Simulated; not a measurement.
# Lattice dynamics of CaPd (Pm-3m)

How does CaPd (Pm-3m) vibrate, and is this structure a minimum?

Program: an electronic-structure code. Level of theory: DFT PBEsol, scalar-relativistic, plane waves, PAW; PAW set soft_1. Results are calculated unless marked as measured.

## (1) The structure

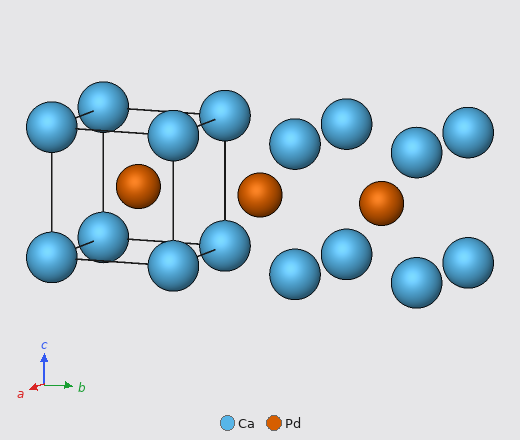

Start, viewed slightly off an axis; calcium blue, palladium orange. 1×3×1 cells are drawn. Some periodic images of atoms are drawn too.

## (2) Relaxation

Harmonic phonons are second derivatives at a point where the forces vanish, and they are wanted at zero stress, so atoms and cell are relaxed first.

Contents of input.yaml:

```yaml
crystal:
  lattice:
    - [3.50568548, 0.0, 0.0]
    - [0.0, 3.50568548, 0.0]
    - [0.0, 0.0, 3.50568548]
  atoms:
    - { symbol: Ca, position: [0.0, 0.0, 0.0] }
    - { symbol: Pd, position: [0.5, 0.5, 0.5] }
kpoints:
  mp_grid: { grid: [12, 12, 12] }
hamiltonian:
  xc: pbesol
  pseudopotentials: { kind: paw, paw: { folder: soft_1 }, xc_functional: pbe }
scf:
  occupations: { method: gaussian, width: 0.1 }
output:
  forces: true
  stress: true
  eigenvalues: true
relax:
  adjacent_minimum: "off"
  f_tol: 0.005
  max_steps: 80
  cell: { stress_tol: 0.05 }
```

On the command line:

```console
$ dft run input.yaml --threads 4 --pin off --max-ram 10240MiB --backend cpu --events-out ev --progress --plain --runs-dir out
```

Numbers of over 12 decimals in the logs are rounded to 6 here.

Output:

```text
Engine: dft, aarch64-unknown-linux-gnu
Pseudopotentials: kind: paw
Pseudopotential: Ca, paw, valence charge 10, recommended cutoff 420 eV (normal), soft_1/Ca.paw
Pseudopotential: Pd, paw, valence charge 18, recommended cutoff 420 eV (normal), soft_1/Pd.paw
Functional definition: PBEsol
  exchange = pbesol_x
  correlation = pbesol_c
Crystal: 2 atoms, lattice volume = 43.084 Å³
Basis set: ecut = 420 eV, 847 PW (Γ), exchange–correlation on 48×48×48 points (8 copies of the dense FFT grid, shifted against one another)
Bands: 18, of which v1, the nominal top of the filled ones, is band 14 counted from 1 (13 counted from 0)
Symmetry: 48 space group operations
Space group: Pm-3m (ITA 221), of the structure as read, at distance tolerance 3.5e-5 Å
k-points: 84 of 1728
Non-local potential: Ca, projectors of the file, l = 0: 3, l = 1: 2, l = 2: 2
Non-local potential: Pd, projectors of the file, l = 0: 2, l = 1: 2, l = 2: 2, l = 3: 1
PAW form: soft (Blöchl's): semilocal exchange-correlation on the pseudo side does not see the compensation charge
PAW frozen core: Ca, regenerated for the run's functional, and the local potential with it (the file was generated under x = pbe(κ = 0.804, μ = 0.219515), c = pbe(β = 0.066725))
PAW frozen core: Pd, regenerated for the run's functional, and the local potential with it (the file was generated under x = pbe(κ = 0.804, μ = 0.219515), c = pbe(β = 0.066725))
PAW one-centre angular grid: Ca, 110 points (default); XC on 64 Gauss nodes
PAW one-centre angular grid: Pd, 590 points (default); XC on 64 Gauss nodes
Initial density: superposition of atomic densities (chi_scale 0.1, normalization cell, long waves kept (reshape's long-wave potential 0.00 eV rms))
Initial wavefunctions: pseudopotential atomic-orbital guess
Functional: x = pbesol(κ = 0.804, μ = 0.123457), c = pbesol(β = 0.046)
SCF iter   1: F=—  HF=-8718.242994 eV  |F-HF|=—  |Δ(HF+E_count)|=         —  Δρ=5.24e-1  dr2=2.24e2  ethr=3.10e-3  ⟨swp⟩=6.6  Hψ=8676  notcnv=0
preconditioner: auto → Kerker (q_TF=auto, 2.539 Å⁻¹)  [metal: Δε(μ)=0.009 eV  Ē_g=3.326 eV  σ=0.100 eV  W_gap=0.05  n_scr=18 (ndim 8)  ℏωp=19.6 eV  f_vac=0.000  D(μ)=1.22/eV (n_scr^D=6)]
SCF iter   2: F=—  HF=-8703.053812 eV  |F-HF|=—  |Δ(HF+E_count)|=    1.52e1  Δρ=1.01e-1  dr2=6.17e0  ethr=3.10e-3  ⟨swp⟩=3.9  Hψ=4167  notcnv=0
SCF iter   3: F=—  HF=-8702.007244 eV  |F-HF|=—  |Δ(HF+E_count)|=    1.05e0  Δρ=4.98e-2  dr2=1.66e0  ethr=3.10e-3  ⟨swp⟩=2.1  Hψ=3245  notcnv=0
SCF iter   4: F=—  HF=-8701.689362 eV  |F-HF|=—  |Δ(HF+E_count)|=   3.18e-1  Δρ=1.42e-2  dr2=1.60e-1  ethr=3.10e-3  ⟨swp⟩=2.2  Hψ=2671  notcnv=0
SCF iter   5: F=—  HF=-8701.666620 eV  |F-HF|=—  |Δ(HF+E_count)|=   2.27e-2  Δρ=3.88e-3  dr2=1.47e-2  ethr=5.73e-4  ⟨swp⟩=1.3  Hψ=2056  notcnv=0
SCF iter   6: F=—  HF=-8701.664340 eV  |F-HF|=—  |Δ(HF+E_count)|=   2.28e-3  Δρ=2.03e-3  dr2=4.42e-3  ethr=5.24e-5  ⟨swp⟩=1.3  Hψ=1588  notcnv=0
SCF iter   7: F=—  HF=-8701.663278 eV  |F-HF|=—  |Δ(HF+E_count)|=   1.06e-3  Δρ=7.10e-4  dr2=4.69e-4  ethr=1.58e-5  ⟨swp⟩=1.8  Hψ=1761  notcnv=0
SCF iter   8: F=—  HF=-8701.663201 eV  |F-HF|=—  |Δ(HF+E_count)|=   7.69e-5  Δρ=3.16e-4  dr2=1.04e-4  ethr=1.67e-6  ⟨swp⟩=1.2  Hψ=1541  notcnv=0
SCF iter   9: F=—  HF=-8701.663173 eV  |F-HF|=—  |Δ(HF+E_count)|=   2.82e-5  Δρ=4.94e-5  dr2=2.16e-6  ethr=3.70e-7  ⟨swp⟩=2.1  Hψ=1982  notcnv=0
SCF iter  10: F=—  HF=-8701.663190 eV  |F-HF|=—  |Δ(HF+E_count)|=   1.72e-5  Δρ=5.35e-6  dr2=9.05e-9  ethr=3.57e-10  ⟨swp⟩=4.4  Hψ=7721  notcnv=0
SCF iter  11: F=-8701.663190 eV  HF=-8701.663190 eV  |F-HF|=3.46e-11  |Δ(HF+E_count)|=   3.63e-9  Δρ=8.09e-7  dr2=2.43e-10  ethr=3.23e-11  ⟨swp⟩=2.0  Hψ=4569  notcnv=0
SCF 1 converged in 11 iterations: F = -8701.663190 eV  dr2 = 2.43e-10
  greatest PAW one-centre occupation: 0.999 electrons in one spin orbital (limit 2), on the Pd atom at site 1 (counted from 0), in its partial waves of l = 0
relax step   1: F+E_penalty+E_count = -8701.66319015 eV  Δ(F+E_penalty+E_count) = +0.000e0 eV  max|allowed force component| = 1.972e-29 eV/Å  Δτ_max = 0.0000 Å  P = -1.922 GPa  Ω = 43.084 Å³  (11 SCF iters, dr2 threshold 1.00e-7 eV, accepted)
Crystal: 2 atoms, lattice volume = 41.281 Å³
Basis set: ecut = 420 eV, 799 PW (Γ), exchange–correlation on 48×48×48 points (8 copies of the dense FFT grid, shifted against one another)
Initial density: handed on by an earlier stage of this run
Initial wavefunctions: those handed on with the density
iter 1 solved again at ethr=3.52e-4 eV; its pass at ethr=3.10e-3 eV (dr2=9.86e-2 eV) is discarded
SCF iter   1: F=—  HF=-8701.688637 eV  |F-HF|=—  |Δ(HF+E_count)|=         —  Δρ=1.16e-2  dr2=9.92e-2  ethr=3.52e-4  ⟨swp⟩=1.0  Hψ=8681  notcnv=0
preconditioner: auto → none  [metal: Δε(μ)=0.116 eV  Ē_g=11.770 eV  σ=0.100 eV  W_gap=0.46  n_scr=6 (ndim 8)  ℏωp=24.5 eV  f_vac=0.000  D(μ)=0.85/eV (n_scr^D=6)]
SCF iter   2: F=—  HF=-8701.671500 eV  |F-HF|=—  |Δ(HF+E_count)|=   1.71e-2  Δρ=2.28e-3  dr2=2.32e-3  ethr=3.52e-4  ⟨swp⟩=2.0  Hψ=2173  notcnv=0
SCF iter   3: F=—  HF=-8701.670947 eV  |F-HF|=—  |Δ(HF+E_count)|=   5.52e-4  Δρ=7.01e-4  dr2=2.29e-4  ethr=8.28e-6  ⟨swp⟩=2.1  Hψ=1817  notcnv=0
SCF iter   4: F=—  HF=-8701.670885 eV  |F-HF|=—  |Δ(HF+E_count)|=   6.28e-5  Δρ=7.41e-5  dr2=1.57e-6  ethr=8.20e-7  ⟨swp⟩=2.5  Hψ=2272  notcnv=0
SCF iter   5: F=—  HF=-8701.670921 eV  |F-HF|=—  |Δ(HF+E_count)|=   3.64e-5  Δρ=1.83e-5  dr2=2.11e-7  ethr=5.60e-9  ⟨swp⟩=2.0  Hψ=2016  notcnv=0
SCF iter   6: F=-8701.670921 eV  HF=-8701.670921 eV  |F-HF|=3.46e-9  |Δ(HF+E_count)|=   3.22e-8  Δρ=2.59e-6  dr2=4.22e-9  ethr=7.14e-10  ⟨swp⟩=4.0  Hψ=4392  notcnv=0
the search or the solves at the SCF's close seem to have found levels that the self-consistency loop had missed (the run counts 1). By its estimate they hold under 1e-12 electrons; where the run keeps them, the occupations were computed again with them
SCF 2 converged in 6 iterations: F = -8701.670921 eV  dr2 = 4.22e-9
relax step   2: F+E_penalty+E_count = -8701.67092102 eV  Δ(F+E_penalty+E_count) = -7.731e-3 eV  max|allowed force component| = 6.179e-30 eV/Å  Δτ_max = 0.0000 Å  P = +0.677 GPa  Ω = 41.281 Å³  energy of the carried Pulay correction = +1.540e-4 eV  (6 SCF iters, dr2 threshold 2.00e-7 eV, accepted)
Crystal: 2 atoms, lattice volume = 41.736 Å³
iter 1 solved again at ethr=1.96e-5 eV; its pass at ethr=3.10e-3 eV (dr2=5.50e-3 eV) is discarded
SCF iter   1: F=—  HF=-8701.672919 eV  |F-HF|=—  |Δ(HF+E_count)|=         —  Δρ=2.88e-3  dr2=6.23e-3  ethr=1.96e-5  ⟨swp⟩=1.0  Hψ=7296  notcnv=0
preconditioner: auto → none  [metal: Δε(μ)=0.071 eV  Ē_g=11.844 eV  σ=0.100 eV  W_gap=0.35  n_scr=6 (ndim 8)  ℏωp=24.4 eV  f_vac=0.000  D(μ)=0.87/eV (n_scr^D=6)]
SCF iter   2: F=—  HF=-8701.671787 eV  |F-HF|=—  |Δ(HF+E_count)|=   1.13e-3  Δρ=5.80e-4  dr2=1.17e-4  ethr=1.96e-5  ⟨swp⟩=2.1  Hψ=1827  notcnv=0
SCF iter   3: F=—  HF=-8701.671785 eV  |F-HF|=—  |Δ(HF+E_count)|=   1.69e-6  Δρ=1.83e-4  dr2=1.52e-5  ethr=4.19e-7  ⟨swp⟩=2.6  Hψ=2705  notcnv=0
iter 4 did not close the SCF: its close was put off for the readings that it lacked (scf_convergence_deferred on its scf_iter line)
SCF iter   4: F=-8701.671781 eV  HF=-8701.671781 eV  |F-HF|=3.84e-9  |Δ(HF+E_count)|=   4.23e-6  Δρ=1.80e-5  dr2=5.83e-8  ethr=5.42e-8  ⟨swp⟩=2.4  Hψ=2305  notcnv=0
iter 5 did not close the SCF: its close was put off for the readings that it lacked (scf_convergence_deferred on its scf_iter line)
SCF iter   5: F=-8701.671781 eV  HF=-8701.671781 eV  |F-HF|=3.57e-9  |Δ(HF+E_count)|=   1.87e-8  Δρ=3.23e-6  dr2=5.07e-9  ethr=2.08e-10  ⟨swp⟩=2.2  Hψ=2240  notcnv=0
SCF iter   6: F=-8701.671781 eV  HF=-8701.671781 eV  |F-HF|=5.64e-11  |Δ(HF+E_count)|=  8.44e-10  Δρ=4.48e-7  dr2=8.65e-11  ethr=1.81e-11  ⟨swp⟩=1.2  Hψ=4107  notcnv=0
SCF 3 converged in 6 iterations: F = -8701.671781 eV  dr2 = 8.65e-11
relax step   3: F+E_penalty+E_count = -8701.67178075 eV  Δ(F+E_penalty+E_count) = -8.597e-4 eV  max|allowed force component| = 7.067e-30 eV/Å  Δτ_max = 0.0000 Å  P = -0.037 GPa  Ω = 41.736 Å³  energy of the carried Pulay correction = +1.145e-4 eV  (6 SCF iters, dr2 threshold 2.00e-7 eV, accepted)
Initial wavefunctions: pseudopotential atomic-orbital guess (no wavefunctions were taken with the density)
iter 1 solved again at ethr=1.04e-5 eV; its pass at ethr=3.10e-3 eV (dr2=2.91e-3 eV) is discarded
SCF iter   1: F=—  HF=-8701.671610 eV  |F-HF|=—  |Δ(HF+E_count)|=         —  Δρ=2.93e-5  dr2=5.86e-8  ethr=1.04e-5  ⟨swp⟩=1.5  Hψ=10445  notcnv=0
eigensolver tolerance schedule: the retry pair's looser diagonalisation over-reported the residual by 49592.03 of it (diagonalisation noise at an unbounded share of the residual, at the tolerance the schedule requests for it); recorded, not acted on — ethr = c·dr2/N_el stays at c = 1.0e-1
preconditioner: auto → none  [metal: Δε(μ)=0.083 eV  Ē_g=11.822 eV  σ=0.100 eV  W_gap=0.39  n_scr=6 (ndim 8)  ℏωp=24.4 eV  f_vac=0.000  D(μ)=0.87/eV (n_scr^D=6)]
SCF iter   2: F=—  HF=-8701.671650 eV  |F-HF|=—  |Δ(HF+E_count)|=   3.96e-5  Δρ=1.74e-5  dr2=2.05e-8  ethr=2.09e-10  ⟨swp⟩=3.0  Hψ=3525  notcnv=0
SCF iter   3: F=—  HF=-8701.671650 eV  |F-HF|=—  |Δ(HF+E_count)|=   3.13e-8  Δρ=6.30e-6  dr2=8.34e-9  ethr=7.33e-11  ⟨swp⟩=2.0  Hψ=2688  notcnv=0
SCF iter   4: F=—  HF=-8701.671650 eV  |F-HF|=—  |Δ(HF+E_count)|=   1.99e-9  Δρ=1.93e-6  dr2=4.99e-10  ethr=2.98e-11  ⟨swp⟩=2.4  Hψ=2327  notcnv=0
iter 5 did not close the SCF: its close was put off for the readings that it lacked (scf_convergence_deferred on its scf_iter line)
SCF iter   5: F=-8701.671650 eV  HF=-8701.671650 eV  |F-HF|=1.82e-11  |Δ(HF+E_count)|=  1.89e-10  Δρ=2.15e-7  dr2=5.03e-12  ethr=1.78e-12  ⟨swp⟩=2.0  Hψ=2675  notcnv=0
SCF iter   6: F=-8701.671650 eV  HF=-8701.671650 eV  |F-HF|=3.64e-12  |Δ(HF+E_count)|=  1.82e-11  Δρ=7.54e-8  dr2=8.55e-13  ethr=1.00e-12  ⟨swp⟩=3.7  Hψ=5727  notcnv=0
SCF 4 converged in 6 iterations: F = -8701.671650 eV  dr2 = 8.55e-13
relax step   4: F+E_penalty+E_count = -8701.67164979 eV  Δ(F+E_penalty+E_count) = +1.310e-4 eV  max|allowed force component| = 2.432e-30 eV/Å  Δτ_max = 0.0000 Å  P = -0.034 GPa  Ω = 41.736 Å³  stress off target by 3.37e-2 GPa  SCF on the basis re-selected at this cell (its energy is not comparable with the rows above)  (6 SCF iters)
basis re-selected at this cell: Δ(F+E_penalty+E_count) = +1.310e-4 eV, ΔP = +0.004 GPa vs the last step (what re-selecting the basis moved, of the pressure what is left beyond the Pulay correction that the steps carried, after the strain that the cell walked since its last selection, with what the two solves' SCF thresholds leave and, on support functions, any second-order correction that the steps lacked; it is no m [...]
SCF converged after 6 iterations
Free energy (F): -8701.671650 eV
Harris-Foulkes:  -8701.671650 eV  (|F-HF|=3.64e-12)
Internal energy: -8701.667316 eV  (E = F + TS)
E sigma→0 (E₀):  -8701.669483 eV
Entropy (-TS):   -0.004333 eV (-2.167 meV/atom)
Fermi energy:    12.011553 eV
--- Per-component energies (eV) ---
  E_band       = -366.788966
  E_kinetic    = 707.937347
  E_local      = -3141.554224  (includes V_loc(G=0)·N_el)
  E_nonlocal   = 463.585264
  E_hartree    = 1219.620687
  E_xc         = -265.019246
  E_vxc        = -333.691234  (∫ρ·V_xc dr)
  E_paw        = -4590.401719  (= ΣΔE_a)
  E_vpaw       = -502.307750  (= ΣTr[D̂ρ^β])
  E_aug_tail   = 0.000209  (compensation charges beyond the density's cutoff)
  E_ewald      = -3096.256954
  E_core_change = 0.421320  (= ΣΔE_core)
  E_smearing   = -0.004333  (= −TS)
  E_closure    = 0.000000  (closes the sum)
  Σ components = -8701.671650   (vs F -8701.671650, Δ=0.00e0)
--- Forces (eV/Å), atoms counted from 1 ---
  atom   1  Ca     0.00000000     0.00000000    -0.00000000
  atom   2  Pd     0.00000000     0.00000000    -0.00000000
  max |Σ_I F_I| component: 5.65e-30 eV/Å
--- Stress (GPa, compression-positive) ---
       -0.033734       0.000000       0.000000
        0.000000      -0.033734      -0.000000
        0.000000      -0.000000      -0.033734
  P = ⅓ Tr σ = -0.0337 GPa (-0.337 kbar)
--- Band table (eV; the first three rows and the last of 84) ---
  k-point 0: bands = [... 10 lower, 8.5726, 10.0017, 10.0017, 10.0017, 15.1072, 15.1072, 17.9830, 17.9830]
  k-point 1: bands = [... 10 lower, 8.6268, 9.9840, 9.9840, 10.0116, 15.0570, 15.0809, 17.6049, 17.6049]
  k-point 2: bands = [... 10 lower, 8.7819, 9.9363, 9.9363, 10.0387, 14.9055, 14.9176, 16.9694, 16.9694]
  k-point 83: bands = [... 10 lower, 9.1807, 10.6310, 10.6310, 12.4447, 12.4447, 12.4447, 16.8123, 18.6618]
--- Relaxed structure (3 steps of the walk, 3 accepted, 1 SCFs on fresh bases) ---
  F+E_penalty+E_count = -8701.67164979 eV   max|allowed force component| = 2.432e-30 eV/Å   (the final SCF, on the basis selected at the relaxed cell)
  cell:  # Å, volume = 41.7358 Å³
    - [3.468722, 0, 0]
    - [0, 3.468722, 0]
    - [0, 0, 3.468722]
  atoms:
    - { symbol: Ca, position: [0, 0, 0] }
    - { symbol: Pd, position: [0.5, 0.5, 0.5] }
```

Wall time 3.3 s (4 threads of Arm Neoverse V2, shared host); peak memory 0.37 GiB; 12 s of CPU time.

Relaxation path:

```csv
step,energy less that of the first step (eV),largest force component (eV/Å),pressure (GPa),volume (Å³)
1,0.0000,0.0000,-1.92,43.08
2,-0.0077,0.0000,0.68,41.28
3,-0.0086,0.0000,-0.04,41.74
4*,-0.0085,0.0000,-0.03,41.74
```

Relaxation steps marked * repeat the geometry before them on a plane-wave basis chosen anew for their cell, so energy and pressure can jump there.

Forces are held to the 48 operations that the run works with; a distortion that breaks them can't arise in this run.

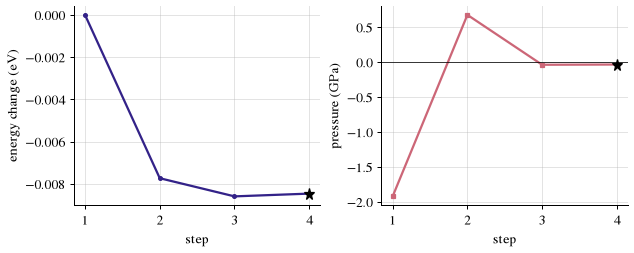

Energy and pressure along the relaxation. Stars mark steps on a basis chosen anew.

```csv
"conventional cell, symmetrised",before,after,change
a (Å),3.506,3.469,-1.1 %
b (Å),3.506,3.469,-1.1 %
c (Å),3.506,3.469,-1.1 %
volume (Å³/atom),21.54,20.87,-3.1 %
```

The relaxed structure:

```cif
data_structure
_symmetry_space_group_name_H-M 'P 1'
_symmetry_Int_Tables_number 1
_cell_length_a 3.4687
_cell_length_b 3.4687
_cell_length_c 3.4687
_cell_angle_alpha 90.000
_cell_angle_beta 90.000
_cell_angle_gamma 90.000
_cell_volume 41.74
loop_
_atom_site_label
_atom_site_type_symbol
_atom_site_fract_x
_atom_site_fract_y
_atom_site_fract_z
_atom_site_occupancy
Ca1 Ca 0.00000 0.00000 0.00000 1
Pd2 Pd 0.50000 0.50000 0.50000 1
```

This step gave:

```
pressure          : -0.03373 GPa
volume per atom   : 20.87 Å³
gap on the k-mesh : 0 eV
```

In this step the volume went from 21.54 to 20.87 Å³/atom.

## (3) Tight relaxation

Phonons need a cell at rest on their own settings, so the relaxation is repeated with tight tolerances on forces and stress, using the mesh and the filling of the phonon run that follows.

input.yaml, the sections that differ from step 2:

```yaml
crystal:
  lattice:
    - [3.4687222397, 0.0, 0.0]
    - [0.0, 3.4687222397, 0.0]
    - [0.0, 0.0, 3.4687222397]
  atoms:
    - { symbol: Ca, position: [0.0, 0.0, 0.0] }
    - { symbol: Pd, position: [0.5, 0.5, 0.5] }
scf:
  occupations: { method: methfessel_paxton, width: 0.2 }
relax:
  adjacent_minimum: "off"
  f_tol: 0.001
  max_steps: 60
  cell: { stress_tol: 0.01 }
# kpoints, hamiltonian, output: as in step 2
```

Output:

```text
[...]
Crystal: 2 atoms, lattice volume = 41.736 Å³
Basis set: ecut = 420 eV, 799 PW (Γ), exchange–correlation on 48×48×48 points (8 copies of the dense FFT grid, shifted against one another)
Bands: 18, of which v1, the nominal top of the filled ones, is band 14 counted from 1 (13 counted from 0)
Symmetry: 48 space group operations
[...]
k-points: 84 of 1728
[...]
k-point 83: bands = [... 10 lower, 9.1883, 10.6401, 10.6401, 12.4502, 12.4502, 12.4502, 16.8222, 18.6683]
--- Relaxed structure (3 steps of the walk, 3 accepted, 1 SCFs on fresh bases) ---
[...]
cell:  # Å, volume = 41.7186 Å³
    - [3.468247, 0, 0]
    - [0, 3.468247, 0.0]
    - [0, 0.0, 3.468247]
  atoms:
    - { symbol: Ca, position: [0, 0, 0] }
    - { symbol: Pd, position: [0.5, 0.5, 0.5] }
[key lines of the parts left out:]
SCF converged after 7 iterations
Free energy (F): -8701.670213 eV
Fermi energy:    12.004398 eV
P = ⅓ Tr σ = 0.0001 GPa (0.001 kbar)
```

Run time: 3.2 s. Hardware: 4 threads; peak memory 0.37 GiB.

Little changed from the start: no atom moved by 0.005 Å and no cell edge by 0.1 %.

Numbers from this step:

| Quantity | Value |
| --- | --- |
| pressure | 1.33e-4 GPa |
| volume per atom | 20.86 Å³ |

The forces vanish by symmetry and the pressure is 0.000 GPa, within the tolerances set. The cell now holds 20.86 Å³/atom.

(Part 1 of 2 ends here.)

[Logs are printed without paths, hosts, clocks, repeated set-up lines and the standing remarks that a program may print on its own settings, such as how far it seeks lower states.]

[Hosts, paths, dates, database ids (printed as entryN), source tags and the programs' standing remarks are cut or masked in the printed files.]
